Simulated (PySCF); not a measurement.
# Core-level calculation, with input and output: C2H9FGeSi

C2H9FGeSi, computed with delta-SCF UKS SCAN, pcX-2 on the ionised atom, pcseg-1 elsewhere, non-relativistic (PySCF 2.14.0).

It belongs to a series of runs on one base structure; here: no relativity. Figures and captions count atoms from 1; the log counts them from 0 in places.

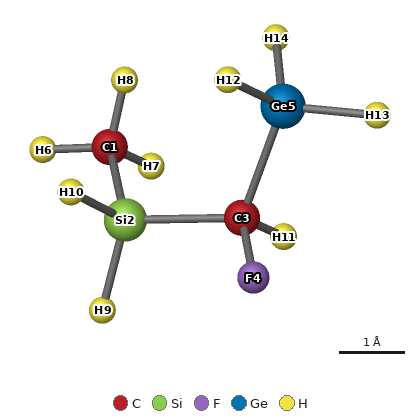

The input geometry (ball-and-stick view, seen at a tilt; atoms are numbered from 1 in the order of the input). Sticks mark near contacts. Bond lengths as drawn: C–F 1.40 Å, C–Ge 1.98 Å, C–H 1.10 to 1.11 Å, C–Si 1.88 to 1.90 Å, Ge–H 1.54 Å and H–Si 1.50 Å.

Input file:
```
{"job": {"kind": "xps", "x2c": false}, "charge": 0, "multiplicity": 1}
C     -1.767467     0.801533     0.376000
Si    -1.086327    -0.917426     0.039810
C      0.639928    -0.791734    -0.748607
F      1.076846    -2.074496    -1.087599
Ge     2.032100     0.010373     0.400333
H     -2.780781     0.737007     0.801198
H     -1.828678     1.391361    -0.551792
H     -1.135593     1.350629     1.090692
H     -1.976406    -1.669612    -0.897054
H     -0.967382    -1.698375     1.309192
H      0.578780    -0.193373    -1.677143
H      2.164900    -0.826680     1.683534
H      3.370782     0.011784    -0.357943
H      1.641947     1.456191     0.766353
```

The first line tells a small driver script what to run in PySCF; the rest is the geometry in Å.

Launch command:
```bash
OMP_NUM_THREADS=1 python <driver script> task.json out
```

Output:
```
ground state, core basis on atom 0 (C), 163 functions
  cycle   1  E = -2547.51390377  |g| = 5.52e-01
  cycle   2  E = -2547.44744416  |g| = 8.00e-01
  cycle   3  E = -2547.57775838  |g| = 1.13e-01
  cycle   4  E = -2547.57943793  |g| = 5.02e-02
  cycle   5  E = -2547.57998569  |g| = 8.59e-03
  cycle   6  E = -2547.58000050  |g| = 2.89e-03
  cycle   7  E = -2547.58000528  |g| = 9.83e-04
  cycle   8  E = -2547.58000268  |g| = 4.05e-04
  E(ground) = -2547.74170533 Eh
hole in C 1s of atom 0
  cycle   1  E = -2536.34175461  |g| = 1.50e+00
  cycle   2  E = -2535.77603917  |g| = 1.73e+00
[... 54 cycles left out ...]
  cycle   6  E = -2547.62195279  |g| = 1.67e-04
  E(ground) = -2547.78561781 Eh
hole in F 1s of atom 3
  cycle   1  E = -2521.30491734  |g| = 2.58e+00
  cycle   2  E = -2520.70154301  |g| = 2.36e+00
  cycle   3  E = -2521.93600940  |g| = 6.90e-01
  cycle   4  E = -2522.10383353  |g| = 4.34e-01
  cycle   5  E = -2522.20710988  |g| = 6.46e-02
  cycle   6  E = -2522.20894016  |g| = 2.13e-02
  cycle   7  E = -2522.20924032  |g| = 4.02e-03
  cycle   8  E = -2522.20924647  |g| = 2.43e-03
  cycle   9  E = -2522.20925190  |g| = 4.39e-04
  E(ion) = -2522.37883032 Eh   <S^2> = 0.7574   hole on atom = 1.000   binding energy = 691.354 eV
```

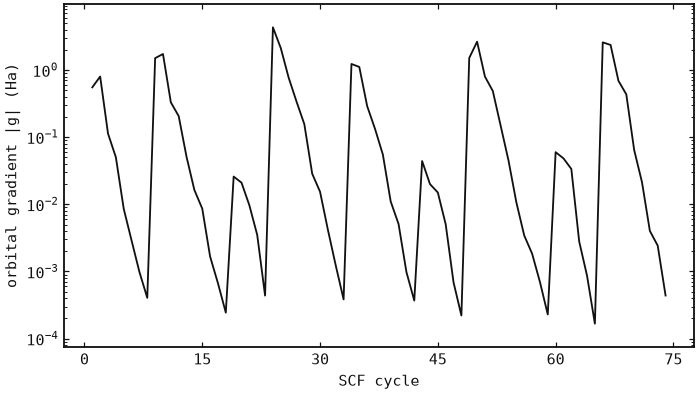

Convergence of the self-consistent field: orbital gradient |g| against the SCF cycle. All cycles printed in the log are drawn one after another.

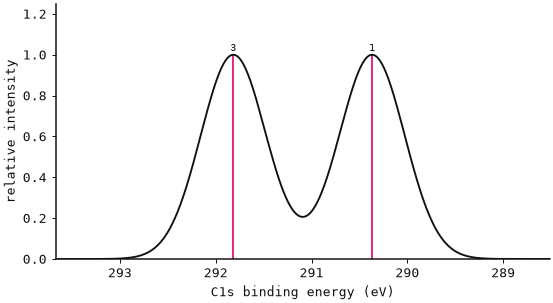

C1s binding energies by ΔSCF of the atoms computed, labelled by atom number, with a Gaussian envelope of 0.8 eV full width. They run from 290.37 eV (atom 1) to 291.82 eV (atom 3).

Key numbers:

| quantity | value |
| --- | --- |
| outcome | converged |
| hardware | 1 CPU thread, shared host |
| wall time | 33 s |
| peak memory | 0.66 GiB |

Hardware: one thread of Arm Neoverse V1. The machine was shared with other jobs.
